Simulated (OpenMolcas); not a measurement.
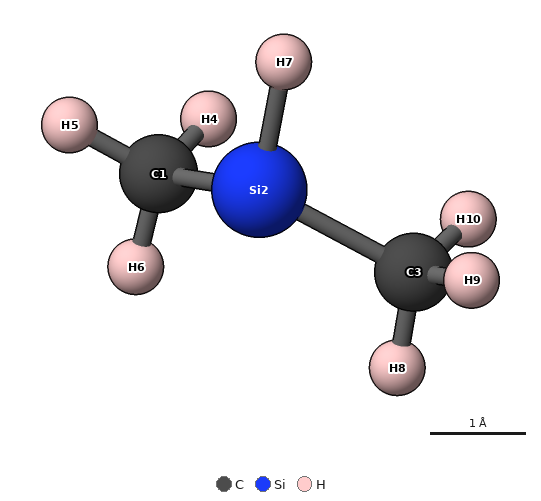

**Figure 1.** The structure (ball-and-stick view, seen at a tilt; atoms are numbered from 1 in the order of the input). Bond lengths as drawn: C–H 1.09 to 1.10 Å, C–Si 1.88 Å and H–Si 1.49 Å.

**C₂H₇Si: single-point calculation (part 1 of 3)**

- system: C₂H₇Si, multiplicity 2, SMILES C[SiH]C
- method: CASSCF/ANO-RCC-VDZP, DKH2 (OpenMolcas 26.06)

The geometry comes from this level: PBE0-D4/def2-TZVP.

**Output**
```
--- Start Module: gateway ---

                                              &GATEWAY

                       available to each process: 1.9 GB of memory, 1 thread

++    Symmetry information:
      ---------------------

                    Character Table for C1

                             E
                    a        1  x, y, xy, Rz, z, xz, Ry, yz, Rx, I
--

++    Basis set information:
      ----------------------

      Basis set label: C.ANO-RCC...2S1P.

      Electronic valence basis set:
      ------------------
      Associated Effective Charge   6.000000 au
      Associated Actual Charge      6.000000 au
      Nuclear Model: Point charge

      Shell  nPrim  nBasis  Cartesian Spherical Contaminant
         s      14       2        X
         p       9       1        X

      Basis set label: SI.ANO-RCC...3S2P.

      Electronic valence basis set:
      ------------------
      Associated Effective Charge  14.000000 au
      Associated Actual Charge     14.000000 au
      Nuclear Model: Point charge

      Shell  nPrim  nBasis  Cartesian Spherical Contaminant
         s      17       3        X
         p      12       2        X

      Basis set label: C.ANO-RCC...2S1P.

      Electronic valence basis set:
      ------------------
      Associated Effective Charge   6.000000 au
      Associated Actual Charge      6.000000 au
      Nuclear Model: Point charge

      Shell  nPrim  nBasis  Cartesian Spherical Contaminant
         s      14       2        X
         p       9       1        X

      Basis set label: H.ANO-RCC...1S.

      Electronic valence basis set:
      ------------------
      Associated Effective Charge   1.000000 au
      Associated Actual Charge      1.000000 au
      Nuclear Model: Point charge

      Shell  nPrim  nBasis  Cartesian Spherical Contaminant
         s       8       1        X
--

++    Molecular structure info:
      -------------------------

                    ************************************************
                    **** Cartesian Coordinates / bohr, angstrom ****
                    ************************************************

     Center  Label                x              y              z                     x              y              z
        1      C1              -2.013125       1.377610      -1.655778             -1.065300       0.729000      -0.876200
        2      SI2              1.095096       1.278211       0.049700              0.579500       0.676400       0.026300
        3      C3               1.407846      -1.631401       2.053754              0.745000      -0.863300       1.086800
        4      H4              -2.217972      -0.271554      -2.889391             -1.173700      -0.143700      -1.529000
        5      H5              -2.164492       3.071372      -2.824196             -1.145400       1.625300      -1.494500
        6      H6              -3.588779       1.375532      -0.322009             -1.899100       0.727900      -0.170400
        7      H7               3.225951       1.421074      -1.799397              1.707100       0.752000      -0.952200
        8      H8              -0.082203      -1.710202       3.480498             -0.043500      -0.905000       1.841800
        9      H9               3.227841      -1.671652       3.024696              1.708100      -0.884600       1.600600
       10      H10              1.266683      -3.335367       0.887415              0.670300      -1.765000       0.469600

                    ***************************************
                    *    InterNuclear Distances / bohr    *
                    ***************************************

               1 C1            2 SI2           3 C3            4 H4            5 H5            6 H6
    1 C1       0.000000
    2 SI2      3.546770        0.000000
    3 C3       5.875187        3.546813        0.000000
    4 H4       2.069663        4.692168        6.279365        0.000000
    5 H5       2.063235        4.701023        7.659769        3.343989        0.000000
    6 H6       2.064371        4.699609        6.296996        3.344167        3.341467        0.000000
    7 H7       5.241225        2.824909        5.241172        5.804255        5.729797        6.973184
    8 H8       6.296378        4.699683        2.064474        6.870713        8.182208        6.023030
    9 H9       7.659802        4.701158        2.063184        8.160489        9.261915        8.182424
   10 H10      6.279899        4.692154        2.069728        5.982812        8.160596        6.872466

               7 H7            8 H8            9 H9           10 H10
    7 H7       0.000000
    8 H8       6.973239        0.000000
    9 H9       5.730343        3.341502        0.000000
   10 H10      5.803570        3.344358        3.343958        0.000000

                    *******************************************
                    *    InterNuclear Distances / angstrom    *
                    *******************************************

               1 C1            2 SI2           3 C3            4 H4            5 H5            6 H6
    1 C1       0.000000
    2 SI2      1.876870        0.000000
    3 C3       3.109015        1.876893        0.000000
    4 H4       1.095219        2.482989        3.322897        0.000000
    5 H5       1.091817        2.487674        4.053375        1.769563        0.000000
    6 H6       1.092418        2.486926        3.332227        1.769657        1.768228        0.000000
    7 H7       2.773537        1.494878        2.773509        3.071479        3.032078        3.690050
    8 H8       3.331900        2.486965        1.092472        3.635825        4.329838        3.187250
    9 H9       4.053393        2.487746        1.091790        4.318345        4.901194        4.329953
   10 H10      3.323179        2.482981        1.095253        3.165968        4.318401        3.636752

               7 H7            8 H8            9 H9           10 H10
    7 H7       0.000000
    8 H8       3.690079        0.000000
    9 H9       3.032367        1.768247        0.000000
   10 H10      3.071117        1.769758        1.769546        0.000000

                    **************************************
                    *    Valence Bond Angles / degree    *
                    **************************************
                          Atom centers                 Phi
                      4 H4       1 C1       5 H5       108.02
                      4 H4       1 C1       6 H6       107.98
                      5 H5       1 C1       6 H6       108.10
                      8 H8       3 C3       9 H9       108.10
                      8 H8       3 C3      10 H10      107.99
                      9 H9       3 C3      10 H10      108.02
--

            Nuclear Potential Energy            105.42808480 au

--- Stop Module: gateway /rc=_RC_ALL_IS_WELL_ ---

--- Start Module: seward ---

                                              &SEWARD

                       available to each process: 1.9 GB of memory, 1 thread

               SEWARD will generate:
                  Multipole Moment integrals up to order  2
                  Kinetic Energy integrals
                  Nuclear Attraction integrals (point charge)
                  One-Electron Hamiltonian integrals
                  Velocity integrals
                  Relativistic Douglas-Kroll-Hess integrals:
                    - Parametrization         : EXP
                    - DKH order of Hamiltonian: 2
                    - DKH order of Properties : 0
                         - multipole moment operators
                         - electric potential operators
                         - contact operators
                  Orbital angular momentum around (  0.3903   0.5351   0.0969 )
                  Velocity quadrupole around (  0.3903   0.5351   0.0969 )
                  Atomic mean-field integrals
                  Two-Electron Repulsion integrals

                   Integrals are discarded if absolute value <: 1.00E-14
                   Integral cutoff threshold is set to       <: 1.00E-16

            Nuclear Potential Energy            105.42808480 au

      Basis set specifications :
      Symmetry species         a
      Basis functions           26

--- Stop Module: seward /rc=_RC_ALL_IS_WELL_ ---
--- Module seward spent 2 seconds ---

--- Start Module: rasscf ---

                                              &RASSCF

                       available to each process: 1.9 GB of memory, 1 thread

      Header of the ONEINT file:
      --------------------------

      OrdInt status: non-squared

      Cartesian coordinates in angstrom:
      -----------------------------------------------------
      No.  Label        X            Y            Z
      -----------------------------------------------------
       1   C1        -1.06530000   0.72900000  -0.87620000
       2   SI2        0.57950000   0.67640000   0.02630000
       3   C3         0.74500000  -0.86330000   1.08680000
       4   H4        -1.17370000  -0.14370000  -1.52900000
       5   H5        -1.14540000   1.62530000  -1.49450000
       6   H6        -1.89910000   0.72790000  -0.17040000
       7   H7         1.70710000   0.75200000  -0.95220000
       8   H8        -0.04350000  -0.90500000   1.84180000
       9   H9         1.70810000  -0.88460000   1.60060000
      10   H10        0.67030000  -1.76500000   0.46960000
      -----------------------------------------------------
      Nuclear repulsion energy =  105.42808480

++    Wave function specifications:
      -----------------------------

      Number of closed shell electrons          30
      Number of electrons in active shells       3
      Max number of holes in RAS1 space          0
      Max nr of electrons in RAS3 space          0
      Number of inactive orbitals               15
      Number of active orbitals                  3
      Number of secondary orbitals               8
      Spin quantum number                      0.5
      State symmetry                             1
--

++    Orbital specifications:
      -----------------------

      Symmetry species                           1
                                                 a
      Frozen orbitals                            0
      Inactive orbitals                         15
      Active orbitals                            3
      RAS1 orbitals                              0
      RAS2 orbitals                              3
      RAS3 orbitals                              0
      Secondary orbitals                         8
      Deleted orbitals                           0
      Number of basis functions                 26
--

++    CI expansion specifications:
      ----------------------------

      Number of CSFs                             8
      Number of determinants                     9
      Number of root(s) required                 1
      Root chosen for geometry opt.              1
      CI root used                               1

      highest root included in the CI            1
      max. size of the explicit Hamiltonian      8
--

++    Optimization specifications:
      ----------------------------

      RASSCF algorithm: Conventional
      Maximum number of macro iterations       200
      Maximum number of SX iterations          100
      Threshold for RASSCF energy            1.000E-08
      Threshold for max MO rotation          1.000E-01
      Threshold for max BLB element          1.000E-04
      Level shift parameter                  5.000E-01
      Make Quasi-Newton update
--

      The MO-coefficients are taken from the file:
      step1.RasOrb
      Title: RASSCF canonical orbitals for CASPT2

      Total molecular charge    0.00

      Molecular orbitals exchanged:
        In symmetry  1 :  15  16
        In symmetry  1 :  18  19

      ************************************************************************************************************************
      *                                            Wave function control section                                             *
      ************************************************************************************************************************

                                         RASSCF iterations: Energy and convergence statistics
                                         ----------------------------------------------------
```

Timing: the OpenMolcas run behind this (10 atoms in its input) took 12 s on one thread of Intel Xeon Platinum 8259CL (Skylake/Cascade Lake). The command was `pymolcas step2.input > step2.log`. The host was shared, so the time is rough.
